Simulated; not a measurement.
A series of calculations on ZrPH₃Cl₂F₂

**1. Relaxation**

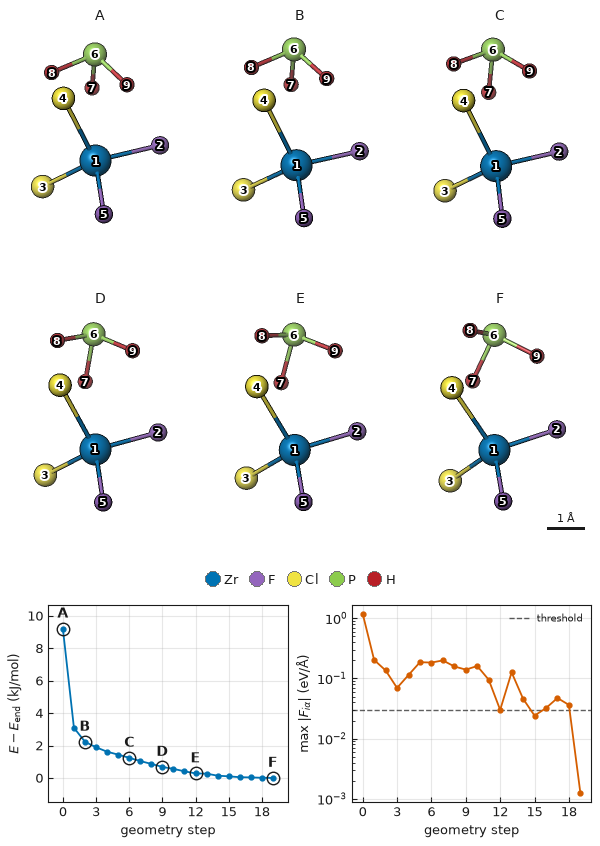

Frames of a relaxation of ZrPH3Cl2F2, marked on the history of the run. A ball-and-stick model, seen from a free direction.

The run was meant to prepare an end point of a later path (reaction) calculation, from a guessed geometry; whether the relaxed structure still is that end point isn't judged here.

Level of theory: RKS PBE0-D4/def2-SVP. Set-up: no spin polarisation; force threshold 0.03 eV/Å; at most 50 steps.

Question: What happens along the run?

Answer: The atom that moves furthest after the best rigid fit is H8 (0.91 Å). By element the largest moves are H 0.91 Å, Cl 0.41 Å, P 0.35 Å, F 0.21 Å, Zr 0.19 Å. Some distances before and after: Zr1–H9 2.785 → 3.585 Å, Zr1–F2 1.940 → 1.887 Å, Zr1–F5 1.876 → 1.881 Å, Zr1–Cl3 2.334 → 2.339 Å. Over 19 geometry steps the energy falls by 9.21 kJ/mol. Largest force component: 1.2 eV/Å at the start, 0.0013 eV/Å at the end. The forces were under the threshold at step 15 (counted from 0), but the run went on from there. From step 0 to 2: F and H atoms move most (0.20 Å), energy −6.98 kJ/mol. From step 2 to 6: H7 moves most (0.27 Å), energy −0.99 kJ/mol. From step 6 to 9: H7 moves most (0.26 Å), energy −0.56 kJ/mol. From step 9 to 12: H8 moves most (0.19 Å), energy −0.40 kJ/mol. From step 12 to 19: H8 moves most (0.28 Å), energy −0.28 kJ/mol.

```csv
step,"E − E(0), kJ/mol","largest force component, eV/Å"
0,0.00,1.1914
1,-6.12,0.2030
2,-6.98,0.1363
3,-7.32,0.0697
4,-7.59,0.1141
5,-7.77,0.1863
6,-7.97,0.1838
7,-8.17,0.1994
8,-8.34,0.1583
9,-8.53,0.1403
10,-8.65,0.1609
11,-8.80,0.0954
12,-8.93,0.0301
13,-8.95,0.1263
14,-9.07,0.0460
15,-9.11,0.0241
16,-9.16,0.0322
17,-9.18,0.0474
18,-9.20,0.0364
19,-9.21,0.0013
```

**2. Relaxation**

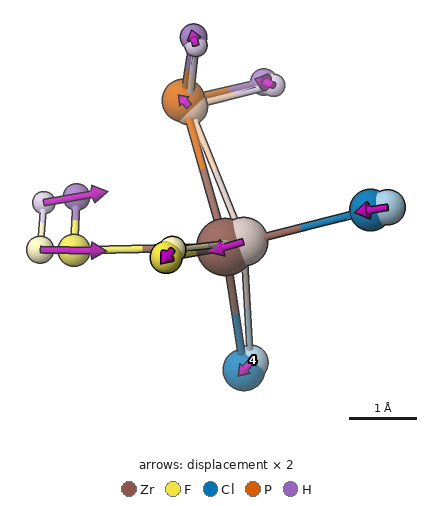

This is a relaxation of ZrPH₃Cl₂F₂. The starting structure is drawn faded, the final one solid; purple arrows show the displacements, magnified 2 times. The two geometries are superimposed by the best rigid fit.

The picture is a ball-and-stick view, seen at a tilt.

The run was meant to prepare an end point of a later path (reaction) calculation, from a guessed geometry; whether the relaxed structure still is that end point isn't judged here.

Method: RKS PBE0-D4/def2-SVP. Settings: no spin polarisation; force threshold 0.03 eV/Å; at most 50 steps.

> What happened in the run?

Over 8 accepted moves (9 points after the start) the energy falls by 24.9 kJ/mol. The largest force component goes from 0.28 to 0.029 eV/Å. The line search rejected the trial step at point 5 of the run, counted from 0. The largest moves after the best rigid fit, 0.51 Å, are those of F and H atoms. Largest moves by element: H 0.51 Å, F 0.51 Å, Zr 0.29 Å, Cl 0.28 Å, P 0.13 Å. Some distances before and after: F–Zr 3.170 → 2.394 Å, H–Zr 3.377 → 2.684 Å, P–Zr 2.578 → 2.655 Å, F–H 0.926 → 0.960 Å. New bonds form, among them: F–Zr (3.17 → 2.39 Å). Among the angles between lasting bonds that change: Cl–Zr–P 106.0° → 99.1°, F–Zr–P 108.2° → 113.8°, Zr–P–H 96.7° → 102.3°.

Limits of the set-up: the start holds two separate molecules, 2.6 Å apart at their closest, whose relative position is a soft coordinate.

**3. Path**

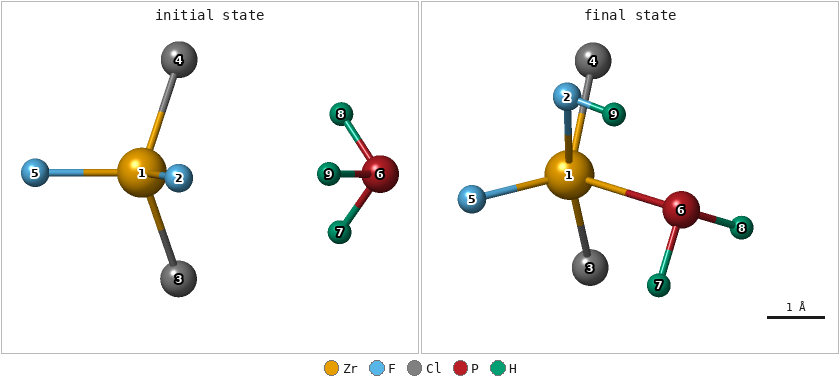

The two relaxed end points of a path for ZrPH₃Cl₂F₂, made up at the start of ZrCl2F2 and PH₃. A ball-and-stick model, seen face on.

Theory: RKS PBE0-D4/def2-SVP.

Settings: 5 movable images; climbing image; force threshold 0.03 eV/Å; iteration limit 60.

Start:
```xyz
9

Zr   -0.0487   -0.2716   -0.1387
F    -0.2511   -0.1688    1.7348
Cl    2.1768   -0.6788   -0.7317
Cl   -0.8811    1.6452   -1.1887
F    -1.0743   -1.7368   -0.7220
P     2.0759    2.8812    1.6648
H     2.7348    1.8394    0.9425
H     1.1334    3.1293    0.6203
H     1.2099    1.9777    2.3529
```

End:
```xyz
9

Zr    0.3693    0.3088   -0.1800
F    -0.7315    0.7442    1.9008
Cl    1.8490    0.1065   -1.9681
Cl   -1.5182    1.3184   -1.1318
F     0.3077   -1.4427    0.5214
P     1.7470    2.0153    1.3155
H     2.9120    1.2252    1.5281
H     2.2782    2.9055    0.3452
H    -0.1378    1.4356    2.2031
```

Question: What barrier does the band find between them, and by what path?

Answer: The highest point, image 3, lies 1.52 eV above the start and 0.16 eV above the end; the end is at +1.36 eV relative to the start. Breaking: P6–H9 (1.43 → 1.77 at the top → 2.16 Å). Forming: F2–H9 (2.67 → 1.11 at the top → 0.96 Å), Zr1–P6 (4.21 → 2.82 at the top → 2.65 Å). The band converged in 22 iterations, with a climbing image at the top. At the top, the vibrational analysis gives one imaginary mode (529i cm⁻¹), as a transition state must have.

Energies of the converged images:

```
image  path (Å)  E (eV)
    0      0.00   0.000
    1      1.26   0.034
    2      2.53   0.371
    3      3.79   1.520
    4      4.19   1.430
    5      4.59   1.360
    6      4.99   1.357
```

The geometry at the top of the path:

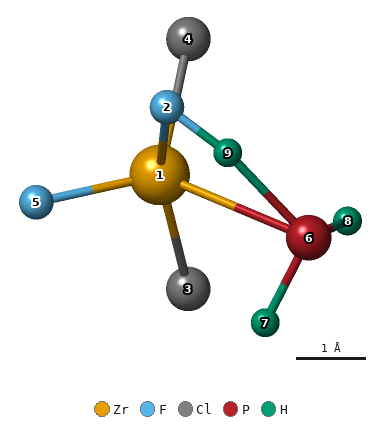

Limits of the set-up: the start holds two separate molecules, 2.7 Å apart at their closest, whose relative position is a soft coordinate.

Wall-clock times: PBE0-D4/def2-SVP relaxation (2 runs, 9 atoms), 33 to 60 s each; PBE0-D4/def2-SVP vibrational analysis, 1.7 min; PBE0-D4/def2-SVP path search (9 atoms), 5.5 min. They ran on 4 threads of Arm Neoverse V2. Launch command: `dft run input.yaml --threads 4 --pin off --max-ram 5120MiB --backend cpu --events-out ev --progress --plain --runs-dir out`. The times give a sense of scale, and aren't a controlled comparison. The hosts were shared with other jobs. The program was a development build.
